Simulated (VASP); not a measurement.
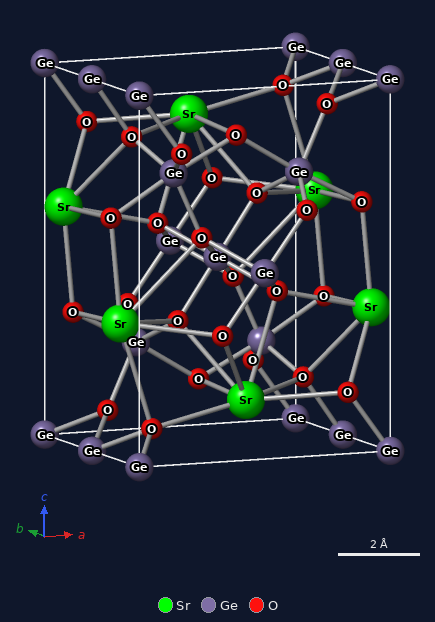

The starting structure (ball-and-stick view of the cell of the calculation, seen slightly off an axis). An atom can appear more than once, as a periodic image.

Geometry relaxation of SrGe₂O₅ (part 1 of 6)

System: SrGe₂O₅ (32 atoms in the cell).
Method: Kohn-Sham DFT of a periodic cell, PBE with D3(BJ), VASP PAW PBE potentials, recommended, no spin polarisation (VASP 6.6.1).

### INCAR
```
SYSTEM = SrGe2O5
  PREC = Accurate
  ENCUT = 600
  EDIFF = 1E-6
  ISMEAR = 0
  SIGMA = 0.03
  LREAL = Auto
  LASPH = .True.
  NELM = 80
  ALGO = Normal
  ISIF = 3
  LWAVE = .False.
  LCHARG = .False.
  GGA = PE
  IVDW = 12
  IBRION = 2
  NSW = 90
  EDIFFG = -0.01
  KPAR = 8
```

### KPOINTS
```
regular mesh
0
Gamma
  4 6 4
  0 0 0
```

### POSCAR
```
SrGe2O5
1.0
    6.7530000000      0.0000000000      0.0000000000
    0.0000000000      5.8725000000      0.0000000000
    0.0000000000      0.0000000000      9.2796000000
Sr Ge O
4 8 20
Direct
    0.9811000000      0.7500000000      0.6361100000
    0.0189000000      0.2500000000      0.3638900000
    0.5189000000      0.2500000000      0.1361100000
    0.4811000000      0.7500000000      0.8638900000
    0.5000000000      0.5000000000      0.5000000000
    0.0000000000      0.5000000000      0.0000000000
    0.0000000000      0.0000000000      0.0000000000
    0.5000000000      0.0000000000      0.5000000000
    0.7307000000      0.2500000000      0.7412400000
    0.2693000000      0.7500000000      0.2587600000
    0.7693000000      0.7500000000      0.2412400000
    0.2307000000      0.2500000000      0.7587600000
    0.8430000000      0.2500000000      0.9194000000
    0.1570000000      0.7500000000      0.0806000000
    0.6570000000      0.7500000000      0.4194000000
    0.3430000000      0.2500000000      0.5806000000
    0.6441000000      0.2500000000      0.4244000000
    0.3559000000      0.7500000000      0.5756000000
    0.8559000000      0.7500000000      0.9244000000
    0.1441000000      0.2500000000      0.0756000000
    0.6630000000      0.5141000000      0.6635000000
    0.3370000000      0.4859000000      0.3365000000
    0.8370000000      0.4859000000      0.1635000000
    0.1630000000      0.5141000000      0.8365000000
    0.1630000000      0.9859000000      0.8365000000
    0.8370000000      0.0141000000      0.1635000000
    0.3370000000      0.0141000000      0.3365000000
    0.6630000000      0.9859000000      0.6635000000
    0.9812000000      0.2500000000      0.6493000000
    0.0188000000      0.7500000000      0.3507000000
    0.5188000000      0.7500000000      0.1493000000
    0.4812000000      0.2500000000      0.8507000000
```

Launch command:
```bash
cat potpaw_PBE.64/Sr_sv/POTCAR potpaw_PBE.64/Ge_d/POTCAR potpaw_PBE.64/O/POTCAR > POTCAR
mpirun -np 8 vasp_std > vasp.out
```

### OSZICAR
```
N       E                     dE             d eps       ncg     rms          rms(c)
DAV:   1     0.660582110836E+04    0.66058E+04   -0.10460E+05 16757   0.417E+03
DAV:   2     0.157112055068E+04   -0.50347E+04   -0.45790E+04 12000   0.137E+03
DAV:   3    -0.348087409740E+01   -0.15746E+04   -0.14740E+04 12648   0.377E+02
DAV:   4    -0.224239488025E+03   -0.22076E+03   -0.21646E+03 14365   0.158E+02
DAV:   5    -0.236124598361E+03   -0.11885E+02   -0.11781E+02 15352   0.364E+01    0.422E+01
DAV:   6    -0.205972920288E+03    0.30152E+02   -0.12687E+02 19416   0.912E+01    0.282E+01
DAV:   7    -0.206857361191E+03   -0.88444E+00   -0.15527E+01 15352   0.106E+01    0.159E+01
DAV:   8    -0.206803064877E+03    0.54296E-01   -0.27294E+00 17088   0.829E+00    0.252E+00
DAV:   9    -0.206691766057E+03    0.11130E+00   -0.67191E-01 17000   0.461E+00    0.805E-01
DAV:  10    -0.206707988636E+03   -0.16223E-01   -0.13580E-01 17704   0.138E+00    0.422E-01
DAV:  11    -0.206709982808E+03   -0.19942E-02   -0.16637E-02 16992   0.618E-01    0.238E-01
DAV:  12    -0.206710656237E+03   -0.67343E-03   -0.76350E-03 17312   0.419E-01    0.986E-02
DAV:  13    -0.206710678097E+03   -0.21860E-04   -0.83406E-04 15744   0.131E-01    0.425E-02
DAV:  14    -0.206710755476E+03   -0.77379E-04   -0.34034E-04 16856   0.708E-02    0.243E-02
DAV:  15    -0.206710763390E+03   -0.79144E-05   -0.47282E-05 16368   0.327E-02    0.134E-02
DAV:  16    -0.206710763273E+03    0.11691E-06   -0.15754E-05 13808   0.151E-02    0.583E-03
DAV:  17    -0.206710763541E+03   -0.26812E-06   -0.23301E-06  9408   0.641E-03
   1 F= -.21352794E+03 E0= -.21352794E+03  d E =-.213528E+03
       N       E                     dE             d eps       ncg     rms          rms(c)
DAV:   1    -0.210448604883E+03   -0.37378E+01   -0.13474E+02 16013   0.744E+01    0.133E+01
DAV:   2    -0.207918757646E+03    0.25298E+01   -0.86912E+00 17015   0.148E+01    0.597E+00
DAV:   3    -0.207085660870E+03    0.83310E+00   -0.18475E+00 17656   0.971E+00    0.264E+00
DAV:   4    -0.207038065960E+03    0.47595E-01   -0.31114E-01 16133   0.246E+00    0.196E+00
DAV:   5    -0.207011391076E+03    0.26675E-01   -0.70114E-02 17440   0.990E-01    0.891E-01
DAV:   6    -0.207010413085E+03    0.97799E-03   -0.24293E-02 16317   0.826E-01    0.216E-01
DAV:   7    -0.207010274041E+03    0.13904E-03   -0.22689E-03 18480   0.323E-01    0.128E-01
DAV:   8    -0.207010218960E+03    0.55081E-04   -0.63868E-04 19101   0.157E-01    0.565E-02
DAV:   9    -0.207010193931E+03    0.25029E-04   -0.14244E-04 15200   0.523E-02    0.174E-02
DAV:  10    -0.207010189404E+03    0.45272E-05   -0.52128E-05 17440   0.580E-02    0.116E-02
DAV:  11    -0.207010187328E+03    0.20757E-05   -0.49186E-06 11088   0.124E-02    0.752E-03
DAV:  12    -0.207010188356E+03   -0.10275E-05   -0.28674E-06  9152   0.825E-03    0.215E-03
DAV:  13    -0.207010188883E+03   -0.52761E-06   -0.83995E-07  7088   0.525E-03
   2 F= -.21352628E+03 E0= -.21352628E+03  d E =0.165887E-02
       N       E                     dE             d eps       ncg     rms          rms(c)
DAV:   1    -0.207954654177E+03   -0.94447E+00   -0.34548E+01 16057   0.333E+01    0.704E+00
DAV:   2    -0.207255118588E+03    0.69954E+00   -0.22077E+00 16954   0.832E+00    0.302E+00
DAV:   3    -0.207050257134E+03    0.20486E+00   -0.40019E-01 17792   0.506E+00    0.114E+00
DAV:   4    -0.207031618024E+03    0.18639E-01   -0.80438E-02 17600   0.144E+00    0.795E-01
DAV:   5    -0.207027316422E+03    0.43016E-02   -0.21175E-02 17064   0.641E-01    0.405E-01
DAV:   6    -0.207027128550E+03    0.18787E-03   -0.68369E-03 15536   0.356E-01    0.826E-02
DAV:   7    -0.207027097053E+03    0.31497E-04   -0.71287E-04 18544   0.145E-01    0.540E-02
DAV:   8    -0.207027099273E+03   -0.22195E-05   -0.16498E-04 18352   0.897E-02    0.250E-02
DAV:   9    -0.207027095747E+03    0.35257E-05   -0.54159E-05 15488   0.383E-02    0.776E-03
DAV:  10    -0.207027097372E+03   -0.16248E-05   -0.14081E-05 15744   0.235E-02    0.404E-03
DAV:  11    -0.207027097541E+03   -0.16925E-06   -0.64042E-07  7048   0.763E-03
   3 F= -.21369410E+03 E0= -.21369410E+03  d E =-.166163E+00
       N       E                     dE             d eps       ncg     rms          rms(c)
DAV:   1    -0.207024464286E+03    0.26331E-02   -0.12945E-02 16248   0.676E-01    0.134E-01
DAV:   2    -0.207024205642E+03    0.25864E-03   -0.83226E-04 17056   0.156E-01    0.584E-02
DAV:   3    -0.207024125403E+03    0.80238E-04   -0.15922E-04 17776   0.989E-02    0.229E-02
DAV:   4    -0.207024120723E+03    0.46804E-05   -0.30620E-05 17160   0.272E-02    0.165E-02
DAV:   5    -0.207024121359E+03   -0.63583E-06   -0.69098E-06 13088   0.121E-02
   4 F= -.21369409E+03 E0= -.21369409E+03  d E =-.166144E+00
       N       E                     dE             d eps       ncg     rms          rms(c)
DAV:   1    -0.207021669216E+03    0.24515E-02   -0.27217E+00 13131   0.497E+00    0.491E-01
DAV:   2    -0.207027454731E+03   -0.57855E-02   -0.85461E-02 15104   0.121E+00    0.288E-01
DAV:   3    -0.207026560613E+03    0.89412E-03   -0.30434E-03 16269   0.290E-01    0.139E-01
DAV:   4    -0.207026243715E+03    0.31690E-03   -0.75657E-04 16752   0.156E-01    0.364E-02
DAV:   5    -0.207026271403E+03   -0.27688E-04   -0.39223E-04 14008   0.933E-02    0.198E-02
DAV:   6    -0.207026273906E+03   -0.25033E-05   -0.25339E-05 15112   0.229E-02    0.127E-02
DAV:   7    -0.207026275667E+03   -0.17609E-05   -0.53133E-06 12072   0.157E-02    0.464E-03
DAV:   8    -0.207026276381E+03   -0.71414E-06   -0.17911E-06  7464   0.826E-03
   5 F= -.21369965E+03 E0= -.21369965E+03  d E =-.556509E-02
       N       E                     dE             d eps       ncg     rms          rms(c)
DAV:   1    -0.207026747454E+03   -0.47179E-03   -0.41943E-02 13195   0.616E-01    0.610E-02
DAV:   2    -0.207026836388E+03   -0.88934E-04   -0.13111E-03 15152   0.147E-01    0.359E-02
DAV:   3    -0.207026822388E+03    0.14000E-04   -0.44088E-05 16008   0.332E-02    0.172E-02
DAV:   4    -0.207026817283E+03    0.51047E-05   -0.11299E-05 15560   0.174E-02    0.457E-03
DAV:   5    -0.207026817196E+03    0.87224E-07   -0.55953E-06 12056   0.116E-02
   6 F= -.21369977E+03 E0= -.21369977E+03  d E =-.568178E-02
       N       E                     dE             d eps       ncg     rms          rms(c)
DAV:   1    -0.207024347137E+03    0.24701E-02   -0.82031E-01 12900   0.290E+00    0.492E-01
DAV:   2    -0.207023466911E+03    0.88023E-03   -0.28257E-02 15168   0.769E-01    0.272E-01
DAV:   3    -0.207022535152E+03    0.93176E-03   -0.25083E-03 15776   0.264E-01    0.110E-01
DAV:   4    -0.207022387011E+03    0.14814E-03   -0.71903E-04 15480   0.119E-01    0.454E-02
DAV:   5    -0.207022382337E+03    0.46741E-05   -0.17415E-04 14264   0.609E-02    0.196E-02
DAV:   6    -0.207022388070E+03   -0.57331E-05   -0.36102E-05 16216   0.293E-02    0.101E-02
DAV:   7    -0.207022389331E+03   -0.12609E-05   -0.52259E-06 12872   0.167E-02    0.467E-03
DAV:   8    -0.207022390658E+03   -0.13266E-05   -0.11944E-06  7224   0.608E-03    0.150E-03
DAV:   9    -0.207022390684E+03   -0.26870E-07   -0.35676E-07  7040   0.421E-03
   7 F= -.21370157E+03 E0= -.21370157E+03  d E =-.179741E-02
       N       E                     dE             d eps       ncg     rms          rms(c)
DAV:   1    -0.207021651000E+03    0.73966E-03   -0.13508E-02 13009   0.372E-01    0.631E-02
DAV:   2    -0.207021635651E+03    0.15349E-04   -0.46279E-04 15056   0.970E-02    0.352E-02
DAV:   3    -0.207021619969E+03    0.15681E-04   -0.41013E-05 15436   0.332E-02    0.142E-02
DAV:   4    -0.207021617983E+03    0.19864E-05   -0.11577E-05 14312   0.148E-02    0.566E-03
DAV:   5    -0.207021618401E+03   -0.41788E-06   -0.26336E-06  9354   0.749E-03
   8 F= -.21370159E+03 E0= -.21370159E+03  d E =-.182502E-02
       N       E                     dE             d eps       ncg     rms          rms(c)
DAV:   1    -0.207021023742E+03    0.59424E-03   -0.14732E-01 13351   0.100E+00    0.997E-02
DAV:   2    -0.207021292054E+03   -0.26831E-03   -0.36520E-03 14280   0.208E-01    0.552E-02
DAV:   3    -0.207021261820E+03    0.30233E-04   -0.11771E-04 15495   0.395E-02    0.287E-02
DAV:   4    -0.207021250710E+03    0.11110E-04   -0.30593E-05 16896   0.251E-02    0.725E-03
DAV:   5    -0.207021251905E+03   -0.11941E-05   -0.10779E-05 13544   0.156E-02    0.433E-03
DAV:   6    -0.207021252428E+03   -0.52316E-06   -0.80878E-07  7032   0.415E-03
   9 F= -.21370204E+03 E0= -.21370204E+03  d E =-.451740E-03
       N       E                     dE             d eps       ncg     rms          rms(c)
DAV:   1    -0.207019321153E+03    0.19308E-02   -0.49367E-01 13350   0.183E+00    0.183E-01
DAV:   2    -0.207020220422E+03   -0.89927E-03   -0.12252E-02 14272   0.382E-01    0.101E-01
DAV:   3    -0.207020119345E+03    0.10108E-03   -0.39940E-04 15525   0.730E-02    0.526E-02
DAV:   4    -0.207020081629E+03    0.37715E-04   -0.10352E-04 17088   0.460E-02    0.135E-02
DAV:   5    -0.207020084738E+03   -0.31085E-05   -0.36692E-05 14704   0.286E-02    0.801E-03
DAV:   6    -0.207020085690E+03   -0.95188E-06   -0.25423E-06  9136   0.721E-03
  10 F= -.21370238E+03 E0= -.21370238E+03  d E =-.782144E-03
       N       E                     dE             d eps       ncg     rms          rms(c)
DAV:   1    -0.207023398032E+03   -0.33133E-02   -0.26332E-01 13208   0.160E+00    0.171E-01
DAV:   2    -0.207023721292E+03   -0.32326E-03   -0.72467E-03 15016   0.310E-01    0.860E-02
DAV:   3    -0.207023629377E+03    0.91915E-04   -0.41724E-04 14434   0.845E-02    0.394E-02
DAV:   4    -0.207023609345E+03    0.20032E-04   -0.78285E-05 17432   0.433E-02    0.191E-02
DAV:   5    -0.207023606132E+03    0.32126E-05   -0.28207E-05 14725   0.224E-02    0.914E-03
DAV:   6    -0.207023604285E+03    0.18469E-05   -0.36343E-06 10936   0.986E-03    0.254E-03
DAV:   7    -0.207023603794E+03    0.49159E-06   -0.40741E-07  7056   0.485E-03
  11 F= -.21370272E+03 E0= -.21370272E+03  d E =-.340515E-03
       N       E                     dE             d eps       ncg     rms          rms(c)
DAV:   1    -0.207025209471E+03   -0.16052E-02   -0.67393E-02 13271   0.808E-01    0.864E-02
DAV:   2    -0.207025292639E+03   -0.83167E-04   -0.18502E-03 14992   0.157E-01    0.433E-02
DAV:   3    -0.207025269437E+03    0.23201E-04   -0.10697E-04 14494   0.428E-02    0.199E-02
DAV:   4    -0.207025264108E+03    0.53289E-05   -0.20321E-05 17440   0.219E-02    0.969E-03
DAV:   5    -0.207025262708E+03    0.14003E-05   -0.70633E-06 12458   0.113E-02    0.462E-03
DAV:   6    -0.207025261714E+03    0.99369E-06   -0.89815E-07  7056   0.526E-03
  12 F= -.21370277E+03 E0= -.21370277E+03  d E =-.392279E-03
       N       E                     dE             d eps       ncg     rms          rms(c)
DAV:   1    -0.207023810512E+03    0.14522E-02   -0.11100E-01 13116   0.993E-01    0.988E-02
DAV:   2    -0.207023974650E+03   -0.16414E-03   -0.29278E-03 14368   0.189E-01    0.477E-02
DAV:   3    -0.207023946836E+03    0.27813E-04   -0.13576E-04 15048   0.455E-02    0.225E-02
DAV:   4    -0.207023939078E+03    0.77584E-05   -0.25434E-05 18912   0.252E-02    0.104E-02
DAV:   5    -0.207023939833E+03   -0.75498E-06   -0.99905E-06 12816   0.125E-02
  13 F= -.21370303E+03 E0= -.21370303E+03  d E =-.261683E-03
       N       E                     dE             d eps       ncg     rms          rms(c)
DAV:   1    -0.207022094139E+03    0.18449E-02   -0.16057E-01 13124   0.119E+00    0.119E-01
DAV:   2    -0.207022332301E+03   -0.23816E-03   -0.42353E-03 14376   0.228E-01    0.572E-02
DAV:   3    -0.207022292357E+03    0.39944E-04   -0.19456E-04 15056   0.550E-02    0.269E-02
DAV:   4    -0.207022281366E+03    0.10991E-04   -0.36958E-05 19008   0.305E-02    0.124E-02
DAV:   5    -0.207022282446E+03   -0.10803E-05   -0.14588E-05 13392   0.152E-02    0.657E-03
DAV:   6    -0.207022283921E+03   -0.14753E-05   -0.11481E-06  7080   0.653E-03    0.147E-03
DAV:   7    -0.207022284140E+03   -0.21833E-06   -0.41403E-07  7024   0.467E-03
  14 F= -.21370328E+03 E0= -.21370328E+03  d E =-.509926E-03
       N       E                     dE             d eps       ncg     rms          rms(c)
DAV:   1    -0.207017884016E+03    0.43999E-02   -0.64145E-01 13096   0.238E+00    0.238E-01
DAV:   2    -0.207018834817E+03   -0.95080E-03   -0.16940E-02 14376   0.456E-01    0.114E-01
DAV:   3    -0.207018676462E+03    0.15836E-03   -0.77584E-04 15077   0.110E-01    0.540E-02
DAV:   4    -0.207018631023E+03    0.45439E-04   -0.14769E-04 18944   0.610E-02    0.250E-02
DAV:   5    -0.207018632607E+03   -0.15840E-05   -0.59227E-05 13736   0.306E-02    0.133E-02
DAV:   6    -0.207018635862E+03   -0.32554E-05   -0.75468E-06 14352   0.133E-02    0.452E-03
DAV:   7    -0.207018636055E+03   -0.19334E-06   -0.11904E-06  7088   0.771E-03
  15 F= -.21370344E+03 E0= -.21370344E+03  d E =-.671829E-03
       N       E                     dE             d eps       ncg     rms          rms(c)
DAV:   1    -0.207019000413E+03   -0.36455E-03   -0.26728E-01 12736   0.143E+00    0.113E-01
DAV:   2    -0.207019605977E+03   -0.60556E-03   -0.71107E-03 14536   0.289E-01    0.577E-02
DAV:   3    -0.207019577244E+03    0.28733E-04   -0.17247E-04 16485   0.444E-02    0.332E-02
DAV:   4    -0.207019562036E+03    0.15207E-04   -0.45894E-05 15544   0.297E-02    0.848E-03
DAV:   5    -0.207019562883E+03   -0.84630E-06   -0.16260E-05 14096   0.184E-02    0.527E-03
DAV:   6    -0.207019562625E+03    0.25764E-06   -0.14582E-06  7664   0.572E-03
  16 F= -.21370374E+03 E0= -.21370374E+03  d E =-.298349E-03
       N       E                     dE             d eps       ncg     rms          rms(c)
DAV:   1    -0.207019660779E+03   -0.97896E-04   -0.35642E-01 12752   0.165E+00    0.130E-01
DAV:   2    -0.207020471218E+03   -0.81044E-03   -0.94993E-03 14536   0.334E-01    0.665E-02
DAV:   3    -0.207020432948E+03    0.38270E-04   -0.22934E-04 16536   0.513E-02    0.383E-02
DAV:   4    -0.207020412583E+03    0.20364E-04   -0.60674E-05 16336   0.342E-02    0.952E-03
DAV:   5    -0.207020413810E+03   -0.12269E-05   -0.21487E-05 14336   0.210E-02    0.599E-03
DAV:   6    -0.207020413506E+03    0.30456E-06   -0.17206E-06  8232   0.611E-03
  17 F= -.21370386E+03 E0= -.21370386E+03  d E =-.424832E-03
       N       E                     dE             d eps       ncg     rms          rms(c)
DAV:   1    -0.207019197525E+03    0.12163E-02   -0.22339E-01 12808   0.138E+00    0.105E-01
DAV:   2    -0.207019700604E+03   -0.50308E-03   -0.60067E-03 14576   0.256E-01    0.542E-02
DAV:   3    -0.207019686846E+03    0.13758E-04   -0.17636E-04 18168   0.564E-02    0.310E-02
DAV:   4    -0.207019679131E+03    0.77154E-05   -0.29805E-05 17920   0.306E-02    0.981E-03
DAV:   5    -0.207019680713E+03   -0.15826E-05   -0.11342E-05 13376   0.133E-02    0.492E-03
DAV:   6    -0.207019681394E+03   -0.68077E-06   -0.11809E-06  7288   0.594E-03
  18 F= -.21370405E+03 E0= -.21370405E+03  d E =-.189845E-03
       N       E                     dE             d eps       ncg     rms          rms(c)
DAV:   1    -0.207019323418E+03    0.35729E-03   -0.25445E-02 12834   0.467E-01    0.354E-02
DAV:   2    -0.207019381161E+03   -0.57742E-04   -0.68675E-04 14624   0.865E-02    0.182E-02
DAV:   3    -0.207019379630E+03    0.15305E-05   -0.20053E-05 16972   0.189E-02    0.104E-02
DAV:   4    -0.207019378719E+03    0.91091E-06   -0.19766E-06  8936   0.102E-02
  19 F= -.21370406E+03 E0= -.21370406E+03  d E =-.198383E-03
       N       E                     dE             d eps       ncg     rms          rms(c)
DAV:   1    -0.207020359797E+03   -0.98017E-03   -0.18683E-01 12552   0.131E+00    0.131E-01
DAV:   2    -0.207020659086E+03   -0.29929E-03   -0.51832E-03 14576   0.283E-01    0.739E-02
DAV:   3    -0.207020599898E+03    0.59188E-04   -0.20865E-04 15888   0.558E-02    0.368E-02
DAV:   4    -0.207020581591E+03    0.18307E-04   -0.48345E-05 16960   0.306E-02    0.892E-03
DAV:   5    -0.207020582220E+03   -0.62946E-06   -0.17337E-05 13968   0.204E-02    0.437E-03
DAV:   6    -0.207020581948E+03    0.27240E-06   -0.78765E-07  7360   0.488E-03
  20 F= -.21370425E+03 E0= -.21370425E+03  d E =-.184260E-03
       N       E                     dE             d eps       ncg     rms          rms(c)
DAV:   1    -0.207021273000E+03   -0.69078E-03   -0.10228E-01 12550   0.969E-01    0.964E-02
DAV:   2    -0.207021437912E+03   -0.16491E-03   -0.28441E-03 14512   0.209E-01    0.546E-02
DAV:   3    -0.207021405535E+03    0.32377E-04   -0.11425E-04 15944   0.413E-02    0.273E-02
DAV:   4    -0.207021395235E+03    0.10300E-04   -0.26745E-05 16752   0.229E-02    0.655E-03
DAV:   5    -0.207021395467E+03   -0.23189E-06   -0.97324E-06 13072   0.155E-02
  21 F= -.21370431E+03 E0= -.21370431E+03  d E =-.245368E-03
       N       E                     dE             d eps       ncg     rms          rms(c)
DAV:   1    -0.207021640760E+03   -0.24553E-03   -0.11924E-02 12557   0.330E-01    0.331E-02
DAV:   2    -0.207021660203E+03   -0.19443E-04   -0.33313E-04 14528   0.712E-02    0.185E-02
DAV:   3    -0.207021656486E+03    0.37169E-05   -0.13227E-05 14922   0.140E-02    0.931E-03
DAV:   4    -0.207021655127E+03    0.13587E-05   -0.23074E-06  8608   0.776E-03    0.202E-03
DAV:   5    -0.207021655101E+03    0.26172E-07   -0.16331E-06  7680   0.683E-03
  22 F= -.21370431E+03 E0= -.21370431E+03  d E =-.248005E-03
       N       E                     dE             d eps       ncg     rms          rms(c)
DAV:   1    -0.207019391218E+03    0.22639E-02   -0.75071E-02 13606   0.971E-01    0.121E-01
DAV:   2    -0.207019387419E+03    0.37997E-05   -0.23993E-03 16496   0.218E-01    0.589E-02
DAV:   3    -0.207019328367E+03    0.59052E-04   -0.20790E-04 16541   0.726E-02    0.246E-02
DAV:   4    -0.207019323747E+03    0.46200E-05   -0.53802E-05 14664   0.354E-02    0.137E-02
DAV:   5    -0.207019323655E+03    0.91968E-07   -0.10418E-05 15213   0.161E-02    0.769E-03
DAV:   6    -0.207019324980E+03   -0.13252E-05   -0.29141E-06  9360   0.115E-02    0.298E-03
DAV:   7    -0.207019325845E+03   -0.86434E-06   -0.59172E-07  6968   0.473E-03
  23 F= -.21370435E+03 E0= -.21370435E+03  d E =-.390818E-04
```

The PBE+D3(BJ) cell relaxation behind this (32 atoms in its input) took 2.7 h of wall time on 8 MPI ranks of Intel Xeon Platinum 8488C (Sapphire Rapids). The host was shared with other jobs, which can slow a run.
